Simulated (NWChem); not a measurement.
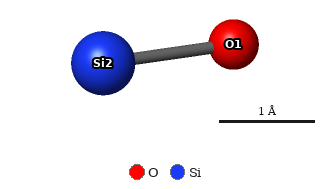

Fig. 1: The input geometry (ball-and-stick view, seen at a tilt; atoms are numbered from 1 in the order of the input). Bond lengths as drawn: O–Si 1.51 Å.

## SiO: single-point calculation (part 1 of 3)

SiO, multiplicity 3, SMILES O=[Si], computed with CR-CCSD(T)/def2-TZVPPD, UHF (NWChem 7.3.0).

The geometry is that of the parent species in another charge or spin state. The geometry comes from this level: PBE0-D4/def2-TZVP.

### What the program printed
```
Northwest Computational Chemistry Package (NWChem) 7.3.0
             --------------------------------------------------------

           Job information
           ---------------

    nwchem branch   = 7.3.0
    use scalapack   = T
    input           = work.nw
    prefix          = work.
    data base       = ./work.db
    status          = startup
    nproc           =        1

           Memory information
           ------------------

    heap     =     14417916 doubles =      110.0 Mbytes
    stack    =     43253761 doubles =      330.0 Mbytes
    global   =    230686720 doubles =     1760.0 Mbytes (distinct from heap & stack)
    total    =    288358397 doubles =     2200.0 Mbytes
    verify   = yes
    hardfail = no

           Directory information
           ---------------------

  0 permanent = .
  0 scratch   = .

                                NWChem Input Module
                                -------------------

                                        OSi
                                        ---

 Scaling coordinates for geometry "geometry" by  1.889725989
 (inverse scale =  0.529177249)

                             Geometry "geometry" -> ""
                             -------------------------

 Output coordinates in angstroms (scale by  1.889725989 to convert to a.u.)

  No.       Tag          Charge          X              Y              Z
 ---- ---------------- ---------- -------------- -------------- --------------
    1 O                    8.0000    -0.64070000     0.23150000    -0.32400000
    2 Si                  14.0000     0.64070000    -0.23150000     0.32400000

      Atomic Mass
      -----------

      O                 15.994910
      Si                27.976930

 Effective nuclear repulsion energy (a.u.)      39.2833351966

            Nuclear Dipole moment (a.u.)
            ----------------------------
        X                 Y               Z
 ---------------- ---------------- ----------------
     7.2644846453    -2.6248293981     3.6736273218

            XYZ format geometry
            -------------------
     2
 geometry
 O                    -0.64070000     0.23150000    -0.32400000
 Si                    0.64070000    -0.23150000     0.32400000

 ==============================================================================
                                internuclear distances
 ------------------------------------------------------------------------------
       center one      |      center two      | atomic units |  angstroms
 ------------------------------------------------------------------------------
    2 Si               |   1 O                |     2.85108  |     1.50873
 ------------------------------------------------------------------------------
                         number of included internuclear distances:          1
 ==============================================================================

 Summary of "ao basis" -> "" (spherical)
 ------------------------------------------------------------------------------
       Tag                 Description            Shells   Functions and Types
 ---------------- ------------------------------  ------  ---------------------
 *                        def2-TZVPPD                 on all atoms

                      Basis "ao basis" -> "ao basis" (spherical)
                      -----
  [basis functions not shown]

 Summary of "ao basis" -> "ao basis" (spherical)
 ------------------------------------------------------------------------------
       Tag                 Description            Shells   Functions and Types
 ---------------- ------------------------------  ------  ---------------------
 O                        def2-TZVPPD               14       40   6s4p3d1f
 Si                       def2-TZVPPD               16       48   6s5p4d1f

                                 NWChem SCF Module
                                 -----------------

                                        OSi

  ao basis        = "ao basis"
  functions       =    88
  atoms           =     2
  alpha electrons =    12
  beta  electrons =    10
  charge          =   0.00
  wavefunction    = UHF
  input vectors   = atomic
  output vectors  = ./work.movecs
  use symmetry    = F
  symmetry adapt  = F

 Summary of "ao basis" -> "ao basis" (spherical)
 ------------------------------------------------------------------------------
       Tag                 Description            Shells   Functions and Types
 ---------------- ------------------------------  ------  ---------------------
 O                        def2-TZVPPD               14       40   6s4p3d1f
 Si                       def2-TZVPPD               16       48   6s5p4d1f

 Forming initial guess at       0.0s

      Superposition of Atomic Density Guess
      -------------------------------------

 Sum of atomic energies:        -363.61985646

      Non-variational initial energy
      ------------------------------

 Total energy =    -363.674352
 1-e energy   =    -581.491341
 2-e energy   =     178.533654
 HOMO         =      -0.352587
 LUMO         =      -0.031192

 Starting SCF solution at       0.2s

 ----------------------------------------------
         Quadratically convergent UHF

 Convergence threshold     :          1.000E-08
 Maximum no. of iterations :           80
 Integral*density screening:          1.000E-10
 ----------------------------------------------

              iter       energy          gnorm     gmax       time
             ----- ------------------- --------- --------- --------
                 1     -363.5958964661  9.15D-01  2.01D-01      0.8
                 2     -363.6935444164  2.43D-01  5.26D-02      1.8
                 3     -363.7137701047  1.94D-02  5.87D-03      3.9
                 4     -363.7141027137  3.50D-03  1.51D-03      9.0
                 5     -363.7141197526  1.88D-04  7.17D-05     14.2
                 6     -363.7141197910  3.79D-07  1.82D-07     21.5
                 7     -363.7141197910  7.28D-10  1.49D-10     27.1

       Final UHF  results
       ------------------

         Total SCF energy =   -363.714119791032
      One electron energy =   -582.396482734597
      Two electron energy =    179.399027746943
 Nuclear repulsion energy =     39.283335196622

                       Sz =      1.0000
                 Sz(Sz+1) =      2.0000
                      S^2 =      2.0275

        Time for solution =     26.8s

          Final alpha eigenvalues
          -----------------------

              1
    1  -68.8546
    2  -20.5628
    3   -6.2031
    4   -4.3114
    5   -4.3092
    6   -4.3034
    7   -1.3173
    8   -0.6817
    9   -0.5503
   10   -0.5389
   11   -0.5053
   12   -0.2952
   13    0.0020
   14    0.0590
   15    0.0809
   16    0.1326
   17    0.1394
   18    0.1421
   19    0.1425
   20    0.1445
   21    0.1810
   22    0.1860

          Final beta eigenvalues
          ----------------------

              1
    1  -68.8438
    2  -20.5411
    3   -6.1877
    4   -4.2970
    5   -4.2884
    6   -4.2846
    7   -1.2410
    8   -0.5170
    9   -0.4873
   10   -0.4774
   11   -0.0733
   12    0.0522
   13    0.0785
   14    0.0818
   15    0.1023
   16    0.1421
   17    0.1517
   18    0.1573
   19    0.1599
   20    0.1616
   21    0.1926
   22    0.2082

                    UHF Final Alpha Molecular Orbital Analysis
                    ------------------------------------------

 Vector    2  Occ=1.000000D+00  E=-2.056283D+01
              MO Center= -6.4D-01,  2.3D-01, -3.2D-01, r^2= 1.5D-02
   Bfn.  Coefficient  Atom+Function         Bfn.  Coefficient  Atom+Function
  ----- ------------  ---------------      ----- ------------  ---------------
     2      0.642259  1 O  s                  1      0.435481  1 O  s

 Vector    3  Occ=1.000000D+00  E=-6.203083D+00
              MO Center=  6.4D-01, -2.3D-01,  3.3D-01, r^2= 1.1D-01
   Bfn.  Coefficient  Atom+Function         Bfn.  Coefficient  Atom+Function
  ----- ------------  ---------------      ----- ------------  ---------------
    43      0.750677  2 Si s                 42     -0.307614  2 Si s
    41     -0.276293  2 Si s

 Vector    4  Occ=1.000000D+00  E=-4.311423D+00
              MO Center=  6.4D-01, -2.3D-01,  3.2D-01, r^2= 1.0D-01
   Bfn.  Coefficient  Atom+Function         Bfn.  Coefficient  Atom+Function
  ----- ------------  ---------------      ----- ------------  ---------------
    48      0.571448  2 Si py                47      0.340868  2 Si px
    51      0.279152  2 Si py                49     -0.265752  2 Si pz
    50      0.166514  2 Si px

 Vector    5  Occ=1.000000D+00  E=-4.309244D+00
              MO Center=  6.4D-01, -2.3D-01,  3.2D-01, r^2= 1.0D-01
   Bfn.  Coefficient  Atom+Function         Bfn.  Coefficient  Atom+Function
  ----- ------------  ---------------      ----- ------------  ---------------
    47      0.607529  2 Si px                49      0.307226  2 Si pz
    50      0.297165  2 Si px                48     -0.219515  2 Si py
    52      0.150276  2 Si pz

 Vector    6  Occ=1.000000D+00  E=-4.303367D+00
              MO Center=  6.4D-01, -2.3D-01,  3.2D-01, r^2= 1.0D-01
   Bfn.  Coefficient  Atom+Function         Bfn.  Coefficient  Atom+Function
  ----- ------------  ---------------      ----- ------------  ---------------
    49      0.587275  2 Si pz                48      0.370425  2 Si py
    52      0.290371  2 Si pz                51      0.183152  2 Si py
    47     -0.163140  2 Si px

 Vector    7  Occ=1.000000D+00  E=-1.317337D+00
              MO Center= -4.8D-01,  1.7D-01, -2.4D-01, r^2= 4.9D-01
   Bfn.  Coefficient  Atom+Function         Bfn.  Coefficient  Atom+Function
  ----- ------------  ---------------      ----- ------------  ---------------
     4      0.498051  1 O  s                  3      0.340405  1 O  s
     2     -0.240404  1 O  s                 44      0.173842  2 Si s

 Vector    8  Occ=1.000000D+00  E=-6.816641D-01
              MO Center= -1.0D-02,  3.7D-03, -5.2D-03, r^2= 1.8D+00
   Bfn.  Coefficient  Atom+Function         Bfn.  Coefficient  Atom+Function
  ----- ------------  ---------------      ----- ------------  ---------------
    44      0.561132  2 Si s                 43     -0.325701  2 Si s
     7      0.259765  1 O  px                45      0.254098  2 Si s
    10      0.231049  1 O  px                 4     -0.161850  1 O  s
     5     -0.152889  1 O  s

 Vector    9  Occ=1.000000D+00  E=-5.503316D-01
              MO Center= -4.6D-01,  1.7D-01, -2.3D-01, r^2= 9.2D-01
   Bfn.  Coefficient  Atom+Function         Bfn.  Coefficient  Atom+Function
  ----- ------------  ---------------      ----- ------------  ---------------
     8      0.344067  1 O  py                11      0.312532  1 O  py
     7      0.205235  1 O  px                10      0.186425  1 O  px
    14      0.171567  1 O  py                 9     -0.160008  1 O  pz

 Vector   10  Occ=1.000000D+00  E=-5.389079D-01
              MO Center=  4.2D-01, -1.5D-01,  2.1D-01, r^2= 2.2D+00
   Bfn.  Coefficient  Atom+Function         Bfn.  Coefficient  Atom+Function
  ----- ------------  ---------------      ----- ------------  ---------------
    56      0.341523  2 Si px                44      0.298660  2 Si s
     7     -0.264719  1 O  px                45      0.253635  2 Si s
    10     -0.235473  1 O  px                43     -0.190282  2 Si s
     5      0.179052  1 O  s                 58      0.172707  2 Si pz

 Vector   11  Occ=1.000000D+00  E=-5.052908D-01
              MO Center= -4.7D-01,  1.7D-01, -2.4D-01, r^2= 9.3D-01
   Bfn.  Coefficient  Atom+Function         Bfn.  Coefficient  Atom+Function
  ----- ------------  ---------------      ----- ------------  ---------------
     9      0.339140  1 O  pz                12      0.312390  1 O  pz
     8      0.213913  1 O  py                11      0.197041  1 O  py
    15      0.185080  1 O  pz

 Vector   12  Occ=1.000000D+00  E=-2.951593D-01
              MO Center=  8.4D-01, -3.0D-01,  4.2D-01, r^2= 2.5D+00
   Bfn.  Coefficient  Atom+Function         Bfn.  Coefficient  Atom+Function
  ----- ------------  ---------------      ----- ------------  ---------------
    57      0.413737  2 Si py                60      0.319194  2 Si py
    56      0.246793  2 Si px                58     -0.192408  2 Si pz
    59      0.190398  2 Si px

 Vector   13  Occ=0.000000D+00  E= 2.026595D-03
              MO Center=  9.9D-01, -3.6D-01,  5.0D-01, r^2= 3.7D+00
   Bfn.  Coefficient  Atom+Function         Bfn.  Coefficient  Atom+Function
  ----- ------------  ---------------      ----- ------------  ---------------
    61      0.378213  2 Si pz                58      0.285001  2 Si pz
    60      0.238559  2 Si py                18      0.193006  1 O  pz
    79      0.188221  2 Si d  0              80     -0.184703  2 Si d  1
    57      0.179765  2 Si py                77      0.157112  2 Si d -2

 Vector   14  Occ=0.000000D+00  E= 5.896367D-02
              MO Center=  9.0D-01, -3.3D-01,  4.6D-01, r^2= 1.3D+01
   Bfn.  Coefficient  Atom+Function         Bfn.  Coefficient  Atom+Function
  ----- ------------  ---------------      ----- ------------  ---------------
     6      4.163563  1 O  s                 46     -3.628134  2 Si s
    59      1.519244  2 Si px                61      0.768277  2 Si pz
    16      0.696653  1 O  px                45     -0.608759  2 Si s
    60     -0.548939  2 Si py                18      0.352295  1 O  pz
     5     -0.283888  1 O  s                 80      0.274855  2 Si d  1

 Vector   15  Occ=0.000000D+00  E= 8.090434D-02
              MO Center=  1.4D+00, -5.2D-01,  7.2D-01, r^2= 7.2D+00
   Bfn.  Coefficient  Atom+Function         Bfn.  Coefficient  Atom+Function
  ----- ------------  ---------------      ----- ------------  ---------------
    45      1.307814  2 Si s                 46     -0.751427  2 Si s
    16     -0.686956  1 O  px                 5     -0.588965  1 O  s
    80      0.585071  2 Si d  1              81     -0.504241  2 Si d  2
     6      0.481135  1 O  s                 77      0.424154  2 Si d -2
    18     -0.347392  1 O  pz                56     -0.334113  2 Si px

 Vector   16  Occ=0.000000D+00  E= 1.326268D-01
              MO Center= -1.6D+00,  5.9D-01, -8.3D-01, r^2= 9.8D+00
   Bfn.  Coefficient  Atom+Function         Bfn.  Coefficient  Atom+Function
  ----- ------------  ---------------      ----- ------------  ---------------
     6      6.546200  1 O  s                 45     -6.032839  2 Si s
    16      2.333001  1 O  px                59      2.196408  2 Si px
    46     -1.533896  2 Si s                  5      1.185910  1 O  s
    18      1.179791  1 O  pz                61      1.110717  2 Si pz
    13      1.002378  1 O  px                17     -0.842968  1 O  py
```

Timing: the NWChem run behind this (2 atoms in its input) needed 1.8 min on one thread of Intel Xeon Platinum 8488C (Sapphire Rapids). Command: `nwchem work.nw > work.out`. The host was shared with other jobs.
